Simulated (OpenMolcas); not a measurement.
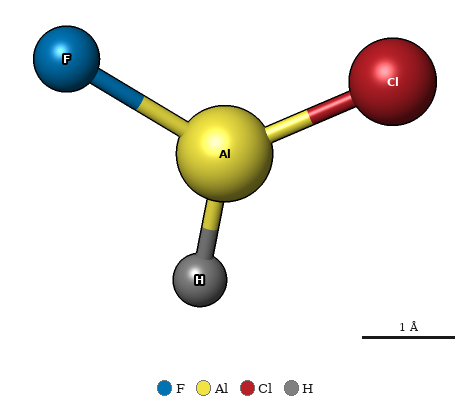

**Figure 1.** The structure (ball-and-stick view, seen at a tilt). Sticks mark near contacts.

**Single-point calculation, with input and output: AlHClF**

- system: AlHClF, SMILES [F][AlH][Cl]
- method: HF/STO-3G, UHF (OpenMolcas 26.06)

A bond length was changed on purpose from its optimised value.

**Input**
```
* AlClFH Hartree-Fock
>>> EXPORT MOLCAS_PRINT=2

&GATEWAY
 BasLib=$CurrDir
 BasisSet
 F.STO-3G....
 F1 0.623784 -1.211934 1.555337 angstrom
 End of Basis
 BasisSet
 Al.STO-3G....
 Al2 0.062570 0.041320 0.018420 angstrom
 End of Basis
 BasisSet
 Cl.STO-3G....
 Cl3 -1.614690 -0.246020 -1.063620 angstrom
 End of Basis
 BasisSet
 H.STO-3G....
 H4 1.040570 1.165980 -0.202740 angstrom
 End of Basis

&SEWARD

&SCF
 UHF
 Scramble=0.25
 PrOrbitals=1 1
```

Hardware: 1 thread of Arm Neoverse V1, 24 GiB of memory available, shared host.

Launch command:
```bash
export MOLCAS_MEM=1860
pymolcas step1.inp > step1.log
```

**Output**
```
--- Start Module: gateway ---

                                              &GATEWAY

                       available to each process: 1.9 GB of memory, 1 thread

 Basis Set     1 Label: F.STO-3G....
 Basis set is read from library:.
 basistype.tbl is not found

 Basis Set     2 Label: AL.STO-3G....
 Basis set is read from library:.
 basistype.tbl is not found

 Basis Set     3 Label: CL.STO-3G....
 Basis set is read from library:.
 basistype.tbl is not found

 Basis Set     4 Label: H.STO-3G....
 Basis set is read from library:.
 basistype.tbl is not found

++    Symmetry information:
      ---------------------

                    Character Table for C1

                             E
                    a        1  x, y, xy, Rz, z, xz, Ry, yz, Rx, I
--

++    Basis set information:
      ----------------------

      Basis set label: F.STO-3G.........

      Electronic valence basis set:
      ------------------
      Associated Effective Charge   9.000000 au
      Associated Actual Charge      9.000000 au
      Nuclear Model: Point charge

      Shell  nPrim  nBasis  Cartesian Spherical Contaminant
         s       6       2        X
         p       3       1        X

      Basis set label: AL.STO-3G.........

      Electronic valence basis set:
      ------------------
      Associated Effective Charge  13.000000 au
      Associated Actual Charge     13.000000 au
      Nuclear Model: Point charge

      Shell  nPrim  nBasis  Cartesian Spherical Contaminant
         s       9       3        X
         p       6       2        X

      Basis set label: CL.STO-3G.........

      Electronic valence basis set:
      ------------------
      Associated Effective Charge  17.000000 au
      Associated Actual Charge     17.000000 au
      Nuclear Model: Point charge

      Shell  nPrim  nBasis  Cartesian Spherical Contaminant
         s       9       3        X
         p       6       2        X

      Basis set label: H.STO-3G.........

      Electronic valence basis set:
      ------------------
      Associated Effective Charge   1.000000 au
      Associated Actual Charge      1.000000 au
      Nuclear Model: Point charge

      Shell  nPrim  nBasis  Cartesian Spherical Contaminant
         s       3       1        X
--

++    Molecular structure info:
      -------------------------

                    ************************************************
                    **** Cartesian Coordinates / bohr, angstrom ****
                    ************************************************

     Center  Label                x              y              z                     x              y              z
        1      F1               1.178781      -2.290223       2.939161              0.623784      -1.211934       1.555337
        2      AL2              0.118240       0.078083       0.034809              0.062570       0.041320       0.018420
        3      CL3             -3.051322      -0.464910      -2.009951             -1.614690      -0.246020      -1.063620
        4      H4               1.966392       2.203383      -0.383123              1.040570       1.165980      -0.202740

                    ***************************************
                    *    InterNuclear Distances / bohr    *
                    ***************************************

               1 F1            2 AL2           3 CL3           4 H4
    1 F1       0.000000
    2 AL2      3.894725        0.000000
    3 CL3      6.761600        3.810775        0.000000
    4 H4       5.643616        2.847320        5.911329        0.000000

                    *******************************************
                    *    InterNuclear Distances / angstrom    *
                    *******************************************

               1 F1            2 AL2           3 CL3           4 H4
    1 F1       0.000000
    2 AL2      2.061000        0.000000
    3 CL3      3.578085        2.016575        0.000000
    4 H4       2.986473        1.506737        3.128141        0.000000
--

            Nuclear Potential Energy            119.69811313 au

--- Stop Module: gateway /rc=_RC_ALL_IS_WELL_ ---

--- Start Module: seward ---

                                              &SEWARD

                       available to each process: 1.9 GB of memory, 1 thread

               SEWARD will generate:
                  Multipole Moment integrals up to order  2
                  Kinetic Energy integrals
                  Nuclear Attraction integrals (point charge)
                  One-Electron Hamiltonian integrals
                  Velocity integrals
                  Orbital angular momentum around ( -0.9656  -0.6765  -0.1695 )
                  Velocity quadrupole around ( -0.9656  -0.6765  -0.1695 )
                  Two-Electron Repulsion integrals

                   Integrals are discarded if absolute value <: 1.00E-14
                   Integral cutoff threshold is set to       <: 1.00E-16

            Nuclear Potential Energy            119.69811313 au

      Basis set specifications :
      Symmetry species         a
      Basis functions           24

--- Stop Module: seward /rc=_RC_ALL_IS_WELL_ ---

--- Start Module: scf ---

                                                &SCF

                       available to each process: 1.9 GB of memory, 1 thread

++    Input section:
      --------------

      Header of the integral files:

      Cartesian coordinates in angstrom:
      -----------------------------------------------------
      No.  Label        X            Y            Z
      -----------------------------------------------------
       1   F1         0.62378400  -1.21193400   1.55533700
       2   AL2        0.06257000   0.04132000   0.01842000
       3   CL3       -1.61469000  -0.24602000  -1.06362000
       4   H4         1.04057000   1.16598000  -0.20274000
      -----------------------------------------------------
      Nuclear repulsion energy =  119.69811313
--

++    Orbital specifications:
      -----------------------

      Symmetry species               1
                                     a
      Frozen orbitals                0
      Occupied orbitals alpha       20
      Occupied orbitals beta        20
      Secondary orbitals alpha       4
      Secondary orbitals beta        4
      Deleted orbitals               0
      Total number of orbitals      24
      Number of basis functions     24
--

      Molecular charge                           0.000

++    Optimization specifications:
      ----------------------------

      SCF Algorithm: Conventional USCF
      D(i)-D(i-1) density differences are used
      Number of density matrices in core                 5
      Maximum number of NDDO SCF iterations            400
      Maximum number of HF SCF iterations              400
      Threshold for SCF energy change             1.00E-09
      Threshold for density matrix                1.00E-04
      Threshold for Fock matrix                   1.50E-04
      Threshold for linear dependence             1.00E-09
      Threshold at which DIIS is turned on        1.50E-01
      Maximum depth in the DIIS procedure                5
      Maximum depth in the BFGS Hessian update          30
      Threshold at which QNR/C2DIIS is turned on  7.50E-02
      Threshold for Norm(delta) (QNR/C2DIIS)      1.00E-03
      All orbitals punched on: UHFORB
--

      Input vectors read from INPORB
      Orbital file label: *Guess orbitals
      Start orbitals are scrambled in order to introduce symmetry breaking

++ Convergence information
                               UHF SCF        iterations: Energy and convergence statistics

Iter     Tot. SCF        One-elec.       Two-elec.     Energy      Max Dij or  Max Fij      DNorm      TNorm      AccCon     Time
         Energy          Energy          Energy        Change      Delta Norm                                                in Sec.
   1  -791.938649292 -1344.532440703   432.895678277   0.00E+00    7.46E-01*   1.57E-01*    9.81E+00   1.11E+02   None         0.
   2  -790.083285872 -1340.466568524   430.685169518   1.86E+00*   6.53E-01*   3.66E-01*    7.15E+00   1.11E+02   EDIIS        0.
   3  -792.219641907 -1344.009999131   432.092244090  -2.14E+00*   2.15E-01*   7.85E-02*    2.62E+00   1.11E+02   EDIIS        0.
   4  -792.244936026 -1344.017985762   432.074936601  -2.53E-02*   9.16E-02*   2.66E-02*    6.98E-01   1.11E+02   EDIIS        0.
   5  -792.249006169 -1344.009583833   432.062464529  -4.07E-03*   3.14E-02*   1.01E-02*    2.66E-01   1.11E+02   c2DIIS       0.
   6  -792.249560843 -1343.995691528   432.048017551  -5.55E-04*   2.17E-02*   3.21E-03*    8.80E-02   1.11E+02   QNRc2DIIS    0.
   7  -792.249667962 -1343.993751119   432.045970022  -1.07E-04*   1.77E-02*   1.78E-03*    3.81E-02   1.11E+02   QNRc2DIIS    0.
   8  -792.249694703 -1343.990243949   432.042436112  -2.67E-05*   1.28E-03*   1.67E-04*    3.10E-02   1.11E+02   QNRc2DIIS    0.
   9  -792.249695229 -1343.990638068   432.042829705  -5.26E-07*   2.92E-03*   1.32E-04     2.25E-03   1.11E+02   QNRc2DIIS    0.
  10  -792.249695787 -1343.990707909   432.042898988  -5.58E-07*   1.05E-03*   9.68E-05     5.17E-03   1.11E+02   QNRc2DIIS    0.
  11  -792.249695908 -1343.990670286   432.042861243  -1.22E-07*   2.75E-03*   9.30E-05     1.84E-03   1.11E+02   QNRc2DIIS    0.
  12  -792.249695931 -1343.990583356   432.042774290  -2.25E-08*   1.40E-03*   1.36E-04     4.85E-03   1.11E+02   QNRc2DIIS    0.
  13  -792.249696369 -1343.990567192   432.042757689  -4.38E-07*   2.01E-02*   1.16E-04     2.36E-03   1.11E+02   QNRc2DIIS    0.
  14  -792.249694702 -1343.990614445   432.042806609   1.67E-06*   2.53E-03*   1.03E-04     3.46E-02   1.11E+02   QNRc2DIIS    0.
  15  -792.249694704 -1343.990606474   432.042798635  -2.02E-09*   5.64E-04    5.75E-05     4.30E-03   1.11E+02   QNRc2DIIS    0.
  16  -792.249694726 -1343.990579155   432.042771295  -2.22E-08*   3.35E-04    2.68E-05     9.99E-04   1.11E+02   QNRc2DIIS    0.
  17  -792.249694732 -1343.990610203   432.042802336  -6.47E-09*   3.19E-04    9.61E-06     5.87E-04   1.11E+02   QNRc2DIIS    0.
  18  -792.249694733 -1343.990631734   432.042823866  -9.51E-10    3.23E-05    4.63E-06     5.43E-04   1.11E+02   QNRc2DIIS    0.

       Convergence after  18 Iterations
--

 *****************************************************************************************************************************
 *                                             SCF/KS-DFT Program, Final results                                             *
 *                                                       Final Results                                                       *
 *****************************************************************************************************************************

::    Total SCF energy                               -792.2496947332
      One-electron energy                           -1343.9906317340
      Two-electron energy                             432.0428238663
      Nuclear repulsion energy                        119.6981131344
      Kinetic energy (interpolated)                   780.4235234716
      Virial theorem                                    1.0151535300
      Total spin, S(S+1)                                0.0000000012
      Total spin, S                                     0.0000000012
      Max non-diagonal density matrix element           0.0000153965
      Max non-diagonal Fock matrix element              0.0000037567

      All orbitals with orbital energies smaller than  E(LUMO)+0.5 are printed

++    Molecular orbitals:
      -------------------

      Title: UHF orbitals (alpha)

      Molecular orbitals for symmetry species 1: a

          Orbital            1         2         3         4         5         6         7         8         9        10
          Energy         -103.6238  -57.8979  -25.7425  -10.3197   -7.7629   -7.7585   -7.7582   -4.8209   -3.0491   -3.0479
          Occ. No.          1.0000    1.0000    1.0000    1.0000    1.0000    1.0000    1.0000    1.0000    1.0000    1.0000

          Orbital           11        12        13        14        15        16        17        18        19        20
          Energy           -3.0471   -1.3194   -0.9995   -0.5286   -0.4310   -0.4022   -0.4012   -0.3641   -0.3618   -0.3162
          Occ. No.          1.0000    1.0000    1.0000    1.0000    1.0000    1.0000    1.0000    1.0000    1.0000    1.0000

          Orbital           21        22        23        24
          Energy            0.2763    0.2832    0.5061    0.6521
          Occ. No.          0.0000    0.0000    0.0000    0.0000

--

      All orbitals with orbital energies smaller than  E(LUMO)+0.5 are printed

++    Molecular orbitals:
      -------------------

      Title: UHF orbitals (beta)

      Molecular orbitals for symmetry species 1: a

          Orbital            1         2         3         4         5         6         7         8         9        10
          Energy         -103.6238  -57.8979  -25.7425  -10.3197   -7.7629   -7.7585   -7.7582   -4.8209   -3.0491   -3.0479
          Occ. No.          1.0000    1.0000    1.0000    1.0000    1.0000    1.0000    1.0000    1.0000    1.0000    1.0000

          Orbital           11        12        13        14        15        16        17        18        19        20
          Energy           -3.0471   -1.3194   -0.9995   -0.5286   -0.4310   -0.4022   -0.4012   -0.3641   -0.3618   -0.3162
          Occ. No.          1.0000    1.0000    1.0000    1.0000    1.0000    1.0000    1.0000    1.0000    1.0000    1.0000

          Orbital           21        22        23        24
          Energy            0.2763    0.2832    0.5061    0.6521
          Occ. No.          0.0000    0.0000    0.0000    0.0000

--

++    Molecular charges:
      ------------------

      Mulliken charges per centre and basis function type
      ---------------------------------------------------

                            F1                      AL2                     CL3                     H4
                     alpha        beta       alpha        beta       alpha        beta       alpha        beta
      1s           1.9904      1.9904      2.4743      2.4743      2.9939      2.9939      0.6143      0.6143
      2px          0.9639      0.9639      1.1671      1.1671      1.8473      1.8472      0.0000      0.0000
      2pz          0.8183      0.8183      1.1453      1.1453      1.9195      1.9195      0.0000      0.0000
      2py          0.8867      0.8867      1.2028      1.2028      1.9763      1.9763      0.0000      0.0000
      Total        4.6592      4.6593      5.9895      5.9895      8.7369      8.7369      0.6143      0.6143
      Total              9.3185                 11.9790                 17.4738                  1.2286

      Charge           -0.3185                  1.0210                 -0.4738                 -0.2286

      Total electronic charge=   40.000000

      Total            charge=   -0.000000
--

++    Molecular orbitals:
      -------------------

      Title: Natural orbitals

      Molecular orbitals for symmetry species 1: a

          Orbital            1         2         3         4         5         6         7         8         9        10
          Energy         -103.6238  -57.8979  -25.7425  -10.3197   -7.7629   -7.7585   -7.7582   -4.8209   -3.0490   -3.0479
          Occ. No.          2.0000    2.0000    2.0000    2.0000    2.0000    2.0000    2.0000    2.0000    2.0000    2.0000

          Orbital           11        12        13        14        15        16        17        18        19        20
          Energy           -3.0470   -1.3157   -0.9953   -0.4886   -0.4014   -0.3691   -0.3646   -0.3963   -0.4407   -0.3526
          Occ. No.          2.0000    2.0000    2.0000    2.0000    2.0000    2.0000    2.0000    2.0000    2.0000    2.0000

          Orbital           21        22        23        24
          Energy            0.3133    0.5695    0.5511    0.2840
          Occ. No.          0.0000    0.0000    0.0000    0.0000

--

++    Molecular properties:
      ---------------------

      Charge (e):
                      =   -0.0000
      Dipole Moment (debye):
      Origin of the operator (angstrom)=   -0.5110   -0.3580   -0.0897
                   X=  1.3716E+00               Y=  1.3035E+00               Z= -1.1665E-02           Total=  1.8922E+00
      Quadrupole Moment (debye*angstrom):
      Origin of the operator (angstrom)=   -0.5110   -0.3580   -0.0897
                  XX= -3.0074E+01              XY= -2.5195E-01              XZ= -5.6926E+00              YY= -2.6709E+01
                  YZ=  3.4467E+00              ZZ= -3.0100E+01
      In traceless form (debye*angstrom)
                  XX= -1.6692E+00              XY= -3.7792E-01              XZ= -8.5389E+00              YY=  3.3774E+00
                  YZ=  5.1700E+00              ZZ= -1.7083E+00
--

--- Stop Module: scf /rc=_RC_ALL_IS_WELL_ ---

.##################.
.# Happy landing! #.
.##################.

    Timing: Wall=1.60 User=1.24 System=0.36
```

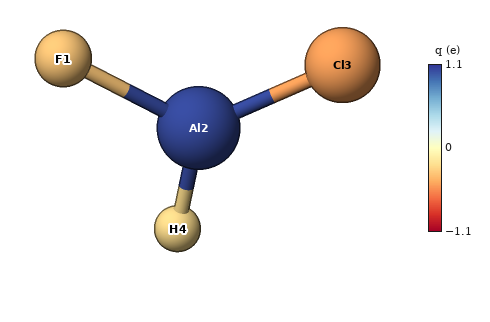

**Figure 2.** Mulliken charges, as the colour of each atom (ball-and-stick view, seen at a tilt; atoms are numbered from 1 in the order of the input). By element: F −0.32, Al +1.02, Cl −0.47 and H −0.23 e.

**Summary**

```tsv
quantity	value
outcome	converged
total energy	−792.249695 hartree
basis functions	24
HOMO	−8.61 eV
LUMO	7.52 eV
dipole moment	1.89 debye
wall time	1.8 s
peak memory	0.37 GiB
```

The record of the run, not the program, notes: the Hartree-Fock reference is not the lowest state of its kind.
